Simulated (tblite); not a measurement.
Run report: C$_{5}$H$_{13}$FO$_{2}$Si$_{2}$, geometry relaxation

The run: geometry relaxation of C$_{5}$H$_{13}$FO$_{2}$Si$_{2}$. Method and program: GFN2-xTB geometry optimisation, gas phase (tblite 0.8.0).

It belongs to a series of runs on one base structure; here: H on C replaced by tBu.

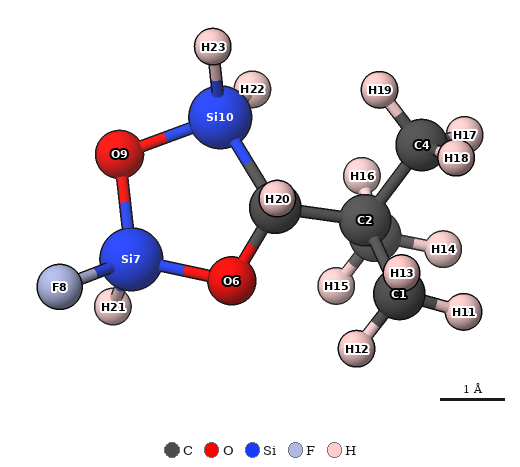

*The input geometry (ball-and-stick view, seen at a tilt; atoms are numbered from 1 in the order of the input).*

Bond lengths as drawn: C–C 1.50 to 1.53 Å, C–H 1.08 to 1.13 Å, C–O 1.37 Å, C–Si 1.83 Å, F–Si 1.67 Å, H–Si 1.46 to 1.48 Å and O–Si 1.68 to 1.72 Å.

Input file:
```
{"job": {"kind": "relax", "xc": "GFN2-xTB", "basis": "xTB"}, "charge": 0, "multiplicity": 1}
C     -1.177600    -0.810600    -1.560900
C     -0.844900    -0.071300    -0.288100
C     -1.237600    -0.882300     0.909200
C     -1.725500     1.184600    -0.309200
C      0.616700     0.257600    -0.345200
O      1.316000    -0.910200    -0.467800
Si     2.788700    -0.799100     0.333100
F      4.124900    -0.759100    -0.672200
O      2.826700     0.588300     1.314400
Si     1.270000     1.256500     1.039900
H     -2.218800    -1.185000    -1.554200
H     -0.475100    -1.642100    -1.729200
H     -1.047400    -0.081700    -2.393100
H     -2.319000    -1.132500     0.802700
H     -0.660000    -1.784700     1.068700
H     -1.183100    -0.247900     1.836800
H     -2.549900     0.999200     0.407500
H     -2.089500     1.388000    -1.329900
H     -1.105400     2.000600     0.096200
H      0.767600     0.833300    -1.287700
H      2.903000    -1.990700     1.211300
H      0.524400     1.152100     2.287500
H      1.491000     2.663900     0.640200
```

The first line tells a small driver script what to run in tblite; the rest is the geometry in Å.

Machine: 1 CPU thread, shared host.

Launched with:
```bash
OMP_NUM_THREADS=1 python <driver script> task.json out
```

Log:
```
step      E/eV     max force
  0    -921.03456    3.805
  1    -921.62595    2.071
  2    -921.86389    0.716
  3    -921.91139    0.577
  4    -921.97583    0.619
  5    -922.00264    0.447
  6    -922.02766    0.312
  7    -922.04255    0.246
  8    -922.05730    0.374
  9    -922.07029    0.388
 10    -922.08387    0.315
 11    -922.09463    0.267
 12    -922.10185    0.161
 13    -922.10699    0.163
 14    -922.11127    0.135
 15    -922.11550    0.130
 16    -922.11959    0.113
 17    -922.12302    0.142
 18    -922.12574    0.149
 19    -922.12800    0.132
 20    -922.13023    0.151
 21    -922.13296    0.151
 22    -922.13662    0.187
 23    -922.14122    0.230
 24    -922.14600    0.187
 25    -922.14987    0.129
 26    -922.15280    0.141
 27    -922.15597    0.131
 28    -922.15990    0.173
 29    -922.16412    0.166
 30    -922.16852    0.183
 31    -922.17338    0.191
 32    -922.17922    0.237
 33    -922.18651    0.286
 34    -922.19468    0.228
 35    -922.20181    0.225
 36    -922.20305    0.346
 37    -922.21105    0.171
 38    -922.21417    0.129
 39    -922.21818    0.118
 40    -922.22051    0.114
 41    -922.22251    0.093
 42    -922.22376    0.066
 43    -922.22493    0.066
 44    -922.22621    0.072
 45    -922.22734    0.068
 46    -922.22819    0.070
 47    -922.22893    0.063
 48    -922.22967    0.053
 49    -922.23035    0.050
 50    -922.23097    0.043
 51    -922.23154    0.045
 52    -922.23205    0.047
 53    -922.23246    0.041
 54    -922.23281    0.041
 55    -922.23316    0.037
 56    -922.23353    0.038
 57    -922.23391    0.045
 58    -922.23430    0.048
 59    -922.23469    0.048
 60    -922.23510    0.051
 61    -922.23551    0.049
 62    -922.23593    0.047
 63    -922.23645    0.052
 64    -922.23708    0.045
 65    -922.23768    0.049
 66    -922.23813    0.041
 67    -922.23848    0.039
 68    -922.23881    0.042
 69    -922.23923    0.042
 70    -922.23964    0.043
 71    -922.23993    0.036
 72    -922.24014    0.034
 73    -922.24036    0.032
 74    -922.24062    0.040
 75    -922.24088    0.032
 76    -922.24108    0.026
 77    -922.24126    0.024
 78    -922.24143    0.036
 79    -922.24159    0.038
 80    -922.24175    0.027
 81    -922.24190    0.020
 82    -922.24202    0.029
 83    -922.24215    0.029
 84    -922.24228    0.022
 85    -922.24243    0.022
 86    -922.24258    0.025
 87    -922.24274    0.029
 88    -922.24287    0.023
 89    -922.24296    0.022
 90    -922.24303    0.022
 91    -922.24315    0.024
 92    -922.24330    0.032
 93    -922.24345    0.026
 94    -922.24354    0.016
 95    -922.24361    0.016
 96    -922.24367    0.018
 97    -922.24379    0.022
 98    -922.24394    0.023
 99    -922.24409    0.021
100    -922.24419    0.021
101    -922.24425    0.020
102    -922.24432    0.017
103    -922.24442    0.020
104    -922.24452    0.016
105    -922.24460    0.017
106    -922.24466    0.018
107    -922.24472    0.015
108    -922.24479    0.014
109    -922.24483    0.013
110    -922.24487    0.011
111    -922.24490    0.013
112    -922.24493    0.010
113    -922.24496    0.010
```

Trajectory as extended XYZ (Å, eV, eV/Å), 5 of the 114 frames kept, from step=0 to step=113:
```
23
Properties=species:S:1:pos:R:3:forces:R:3 step=0 energy=-921.03456
C    -1.1776   -0.8106   -1.5609   -0.1130  -0.5040  -1.2040
C    -0.8449   -0.0713   -0.2881   -1.2530   0.0870  -0.6970
C    -1.2376   -0.8823    0.9092   -1.0500   0.2310   1.5540
C    -1.7255    1.1846   -0.3092    0.1890   0.2610   0.8220
C     0.6167    0.2576   -0.3452   -1.1060   1.0570  -1.2760
O     1.3160   -0.9102   -0.4678    3.5460  -1.0050   0.9460
Si    2.7887   -0.7991    0.3331    0.8280  -0.6890   0.1440
F     4.1249   -0.7591   -0.6722   -1.5870   0.1280   0.9990
O     2.8267    0.5883    1.3144   -2.1180  -1.1760  -2.0890
Si    1.2700    1.2565    1.0399    1.9160   1.8380   2.0320
H    -2.2188   -1.1850   -1.5542    0.6010   0.1640  -0.1030
H    -0.4751   -1.6421   -1.7292   -0.4350   0.2040   0.0600
H    -1.0474   -0.0817   -2.3931   -0.1830  -0.7550   0.2700
H    -2.3190   -1.1325    0.8027    0.7730  -0.1880   0.1090
H    -0.6600   -1.7847    1.0687    0.0690  -0.0220  -0.1570
H    -1.1831   -0.2479    1.8368    0.1120  -0.6660  -0.7270
H    -2.5499    0.9992    0.4075    0.1890   0.5000  -0.7710
H    -2.0895    1.3880   -1.3299    0.1060   0.2120   0.7930
H    -1.1054    2.0006    0.0962   -0.5950   0.0690  -0.3680
H     0.7676    0.8333   -1.2877   -0.0540  -0.0410   0.0960
H     2.9030   -1.9907    1.2113   -0.0250   0.6970  -0.5690
H     0.5244    1.1521    2.2875    0.1510  -0.0580   0.0530
H     1.4910    2.6639    0.6402    0.0400  -0.3460   0.0830
23
Properties=species:S:1:pos:R:3:forces:R:3 step=28 energy=-922.15990
C    -1.2436   -0.8790   -1.5704   -0.0170   0.0210   0.0030
C    -0.9040   -0.0487   -0.3279    0.1350   0.0480   0.0240
C    -1.1759   -0.9339    0.8898    0.0070   0.0460   0.0110
C    -1.7529    1.2289   -0.3049   -0.0420  -0.0470  -0.0010
C     0.5746    0.3668   -0.3660    0.1700   0.0240   0.0190
O     1.4118   -0.7873   -0.5039    0.0020  -0.0450  -0.0320
Si    2.7521   -0.8735    0.3790   -0.0270  -0.0190  -0.0480
F     4.0176   -0.7483   -0.5911    0.0480  -0.0280   0.0800
O     2.6717    0.4739    1.2942   -0.0490  -0.0020   0.0080
Si    1.3270    1.3789    1.1079   -0.0100   0.0120  -0.0570
H    -2.2882   -1.1727   -1.5259   -0.0720  -0.0400  -0.0830
H    -0.6285   -1.7739   -1.6020    0.0180   0.0090   0.0090
H    -1.0775   -0.3197   -2.4868    0.0260   0.0620  -0.0090
H    -2.1919   -1.3198    0.8393   -0.0080   0.0070   0.0690
H    -0.4890   -1.7772    0.8808   -0.0010   0.0180   0.0380
H    -1.0518   -0.3905    1.8225   -0.0010   0.0400  -0.0140
H    -2.7149    1.0352    0.1583   -0.0830  -0.0250   0.0030
H    -1.9312    1.5784   -1.3181    0.0240   0.0500  -0.0240
H    -1.2642    2.0321    0.2452    0.0100  -0.1010   0.0550
H     0.7444    0.9523   -1.2832   -0.1410  -0.0320  -0.0010
H     2.8423   -2.0344    1.2194    0.0270  -0.0230  -0.0260
H     0.6141    1.3385    2.3744   -0.0300  -0.0360   0.0160
H     1.7532    2.7010    0.6796    0.0150   0.0600  -0.0380
23
Properties=species:S:1:pos:R:3:forces:R:3 step=56 energy=-922.23353
C    -1.2433   -0.8880   -1.5626    0.0080   0.0220   0.0090
C    -0.8838   -0.0532   -0.3278    0.0050   0.0010   0.0210
C    -1.0808   -0.9074    0.9239    0.0070  -0.0230   0.0180
C    -1.7866    1.1786   -0.2587    0.0120   0.0230  -0.0160
C     0.5778    0.4206   -0.4392   -0.0100   0.0180   0.0100
O     1.4496   -0.6961   -0.6425   -0.0090   0.0010  -0.0050
Si    2.6798   -0.9083    0.3705    0.0000   0.0070  -0.0100
F     4.0614   -0.7995   -0.4253    0.0070  -0.0270   0.0080
O     2.5644    0.3901    1.3526   -0.0220   0.0080  -0.0130
Si    1.3381    1.4179    1.0365    0.0000   0.0300   0.0130
H    -2.3017   -1.1417   -1.5535    0.0230  -0.0250   0.0160
H    -0.6590   -1.8047   -1.5739   -0.0060   0.0250  -0.0190
H    -1.0307   -0.3365   -2.4757   -0.0080   0.0110   0.0040
H    -2.0859   -1.3235    0.9410    0.0030  -0.0020  -0.0080
H    -0.3671   -1.7267    0.9328    0.0100  -0.0270  -0.0050
H    -0.9390   -0.3160    1.8248   -0.0060  -0.0030   0.0020
H    -2.8260    0.8764   -0.1547    0.0050   0.0000   0.0080
H    -1.6932    1.7736   -1.1637    0.0010   0.0140  -0.0210
H    -1.5184    1.8055    0.5891   -0.0210  -0.0070  -0.0030
H     0.6545    1.0197   -1.3573   -0.0140  -0.0180  -0.0080
H     2.6396   -2.1251    1.1334    0.0100  -0.0030   0.0110
H     0.5575    1.4831    2.2636    0.0080   0.0090  -0.0130
H     1.8881    2.6883    0.5766   -0.0020  -0.0320   0.0020
23
Properties=species:S:1:pos:R:3:forces:R:3 step=85 energy=-922.24243
C    -1.2387   -0.8662   -1.5731    0.0000   0.0110   0.0090
C    -0.8809   -0.0517   -0.3250    0.0000   0.0040   0.0070
C    -1.0572   -0.9265    0.9161   -0.0010  -0.0010   0.0020
C    -1.7958    1.1706   -0.2375    0.0020  -0.0110   0.0070
C     0.5770    0.4302   -0.4501    0.0070  -0.0010  -0.0060
O     1.4494   -0.6887   -0.6411    0.0030  -0.0030  -0.0080
Si    2.6465   -0.9223    0.4064   -0.0040  -0.0070   0.0020
F     4.0447   -0.8981   -0.3652    0.0090  -0.0020   0.0020
O     2.5515    0.4037    1.3524    0.0030  -0.0090   0.0070
Si    1.3506    1.4500    1.0018    0.0040  -0.0060   0.0070
H    -2.2454   -1.2689   -1.4907   -0.0130  -0.0100   0.0010
H    -0.5386   -1.6878   -1.6934    0.0010  -0.0210   0.0080
H    -1.1890   -0.2426   -2.4625   -0.0010   0.0130  -0.0170
H    -2.0645   -1.3365    0.9459   -0.0040  -0.0010  -0.0010
H    -0.3494   -1.7515    0.8996   -0.0040  -0.0030  -0.0190
H    -0.8956   -0.3498    1.8235    0.0150   0.0010   0.0020
H    -2.8358    0.8546   -0.2000    0.0020   0.0030   0.0010
H    -1.6635    1.8119   -1.1058   -0.0060   0.0010  -0.0030
H    -1.5790    1.7545    0.6533    0.0030   0.0110   0.0110
H     0.6419    1.0082   -1.3816    0.0080   0.0050  -0.0110
H     2.5557   -2.1142    1.2057    0.0010   0.0050   0.0040
H     0.5636    1.5629    2.2199   -0.0130   0.0080  -0.0010
H     1.9476    2.6853    0.5115   -0.0140   0.0100  -0.0040
23
Properties=species:S:1:pos:R:3:forces:R:3 step=113 energy=-922.24496
C    -1.2493   -0.8584   -1.5803    0.0010   0.0010  -0.0040
C    -0.8730   -0.0535   -0.3313    0.0010  -0.0030  -0.0020
C    -1.0278   -0.9450    0.9006   -0.0030  -0.0040   0.0000
C    -1.7877    1.1668   -0.2173   -0.0010  -0.0090  -0.0010
C     0.5825    0.4329   -0.4692    0.0010   0.0010  -0.0010
O     1.4624   -0.6823   -0.6478   -0.0010  -0.0010   0.0050
Si    2.6287   -0.9206    0.4335    0.0000  -0.0060   0.0030
F     4.0467   -0.9216   -0.3010    0.0010   0.0000  -0.0010
O     2.5260    0.4153    1.3657    0.0050  -0.0020  -0.0030
Si    1.3409    1.4668    0.9808   -0.0010  -0.0030   0.0030
H    -2.2504   -1.2727   -1.4808    0.0020   0.0060   0.0000
H    -0.5451   -1.6741   -1.7212   -0.0020   0.0010   0.0010
H    -1.2238   -0.2264   -2.4654    0.0000   0.0010  -0.0010
H    -2.0522   -1.3027    0.9781   -0.0080   0.0050   0.0020
H    -0.3684   -1.8058    0.8235    0.0030   0.0010   0.0030
H    -0.7825   -0.4005    1.8093    0.0000  -0.0050  -0.0030
H    -2.8275    0.8505   -0.1792   -0.0010  -0.0030   0.0040
H    -1.6613    1.8214   -1.0766   -0.0010   0.0020  -0.0020
H    -1.5660    1.7376    0.6808   -0.0050  -0.0010   0.0010
H     0.6437    1.0001   -1.4073    0.0030   0.0070  -0.0010
H     2.5034   -2.1007    1.2461    0.0050   0.0020   0.0010
H     0.5324    1.6025    2.1827   -0.0020   0.0060   0.0050
H     1.9436    2.6973    0.4862    0.0040   0.0040  -0.0080
```

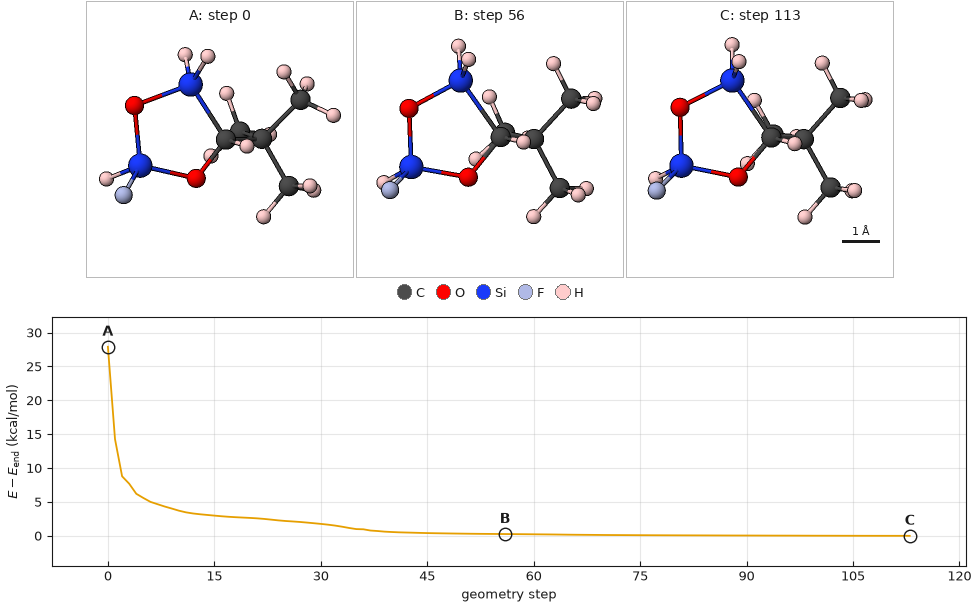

*Frames of the relaxation (ball-and-stick view, seen at a tilt) above the curves, on which the letters mark them (steps are counted from 0).*

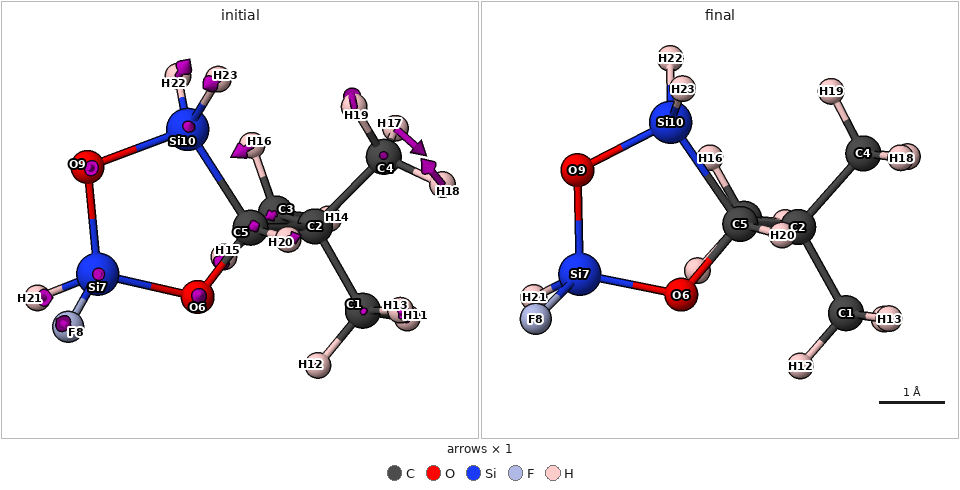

*Before (left) and after (right) the relaxation, at one scale (ball-and-stick view, seen at a tilt). The pink arrows give the displacements, at true length.*

H19 moves most after the best rigid fit: 0.79 Å. By element the largest moves are H 0.79 Å, F 0.41 Å, O 0.35 Å, Si 0.24 Å, C 0.22 Å. Among the contacts that change: C5–Si10 1.828 → 1.936 Å, O9–Si10 1.716 → 1.630 Å, Si7–F8 1.673 → 1.597 Å, O6–Si7 1.680 → 1.608 Å. Among the angles that change: Si7–O9–Si10 101.8° → 116.0°, O6–Si7–H21 107.2° → 116.0°, C5–O6–Si7 110.4° → 118.5°. Over 113 geometry steps the energy falls by 27.9 kcal/mol. Largest force component: 3.5 eV/Å at the start, 0.009 eV/Å at the end. (Atoms are counted from 1 in the order of the input.)

Results in brief:

```tsv
quantity	value
outcome	converged
total energy	−922.2450 eV
wall time	1.3 s
peak memory	0.18 GiB
```

Hardware used: one thread of Arm Neoverse V1. The machine was shared with other jobs.
